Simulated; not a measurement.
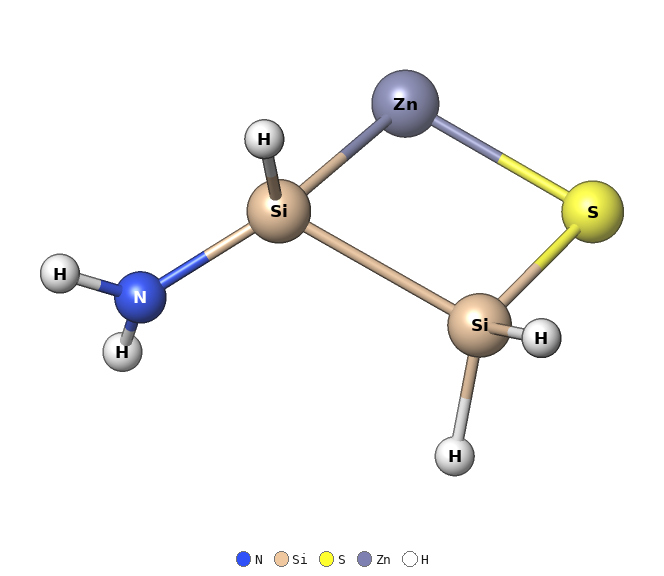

Starting geometry of the run.

Input file:

```yaml
crystal:
  periodic: [false, false, false]
  atoms:
    - {symbol: N, position_ang: [-1.832212, -0.361865, 0.816547]}
    - {symbol: Si, position_ang: [-0.737271, 0.412044, -0.245807]}
    - {symbol: Si, position_ang: [1.620647, 0.023027, 0.090604]}
    - {symbol: S, position_ang: [2.361635, -0.424296, -1.850096]}
    - {symbol: Zn, position_ang: [0.152921, -0.333009, -2.329589]}
    - {symbol: H, position_ang: [-2.701769, 0.069962, 1.079348]}
    - {symbol: H, position_ang: [-1.840756, -1.357629, 0.956222]}
    - {symbol: H, position_ang: [-1.103068, 1.856025, -0.219681]}
    - {symbol: H, position_ang: [1.792697, -1.111155, 1.042169]}
    - {symbol: H, position_ang: [2.287176, 1.226915, 0.660293]}
basis:
  gaussian: {orbitals: def2-SVP}
hamiltonian: {xc: {name: BLYP}, dispersion: d3bjatm}
md: {timestep: 2 fs, n_steps: 30, ensemble: nvt_nose_hoover, temperature: 300, initial_velocities: maxwell_boltzmann, seed: 890}
```

It was started with:

```sh
dft run in.yaml --threads 4 --pin off --events-out ev --progress --plain --max-ram 10444MiB
```

Output (its end):

```
mean field -76567.64738272 eV, -2813.8091418996 hartree, gradient 2.5e-5 eV, S^2 0.000000; 1 other end points of the search recorded, 0 dependent functions left out
the calculation of the forces begins
reference -76567.64778159 eV, -2813.8091565577 hartree; 43, 43 occupied and 81, 81 virtual orbitals, 1417 factors
md step    30: t =    60.00 fs  T =   141.4 K  F+E_penalty+E_count = -76568.37943809 eV  E_kin = 0.146240 eV  conserved = -76568.26217144 eV  (34 SCF iters, 3 dispersion substeps)
Total energy: -76568.37983696 eV, -2813.8360590963 hartree
Atom 0 at    -1.793082    -0.524932     0.761498 Å, force     1.568078     0.004765    -0.638435 eV/Å
Atom 1 at    -0.820163     0.552994    -0.251617 Å, force    -0.053276    -1.010575     0.556746 eV/Å
Atom 2 at     1.679501     0.038809     0.076389 Å, force    -0.507073     1.217565    -0.456196 eV/Å
Atom 3 at     2.418782    -0.512882    -1.818484 Å, force    -0.200107    -0.308990    -0.503333 eV/Å
Atom 4 at     0.123112    -0.318105    -2.327350 Å, force     0.055362     0.212032    -0.073371 eV/Å
Atom 5 at    -2.722727    -0.383652     1.118270 Å, force    -0.594667     0.078943     0.200698 eV/Å
Atom 6 at    -1.401382    -1.465994     0.907282 Å, force    -0.461180     0.173503     0.090345 eV/Å
Atom 7 at    -1.453917     1.893066    -0.010063 Å, force     0.158894     0.180288    -0.190541 eV/Å
Atom 8 at     1.919654    -0.893290     1.142890 Å, force    -0.055712    -1.053808     0.877442 eV/Å
Atom 9 at     2.334526     1.283903     0.532216 Å, force     0.089682     0.506279     0.136646 eV/Å
Dipole moment:    -0.805448    -0.121214     0.114066 e Å
```

The run converged.

Run time: the calculation behind this (10 atoms in its input) took 51 s of wall time on 4 threads of Arm Neoverse V2. The host was shared, so the time is rough. The program was a development build.
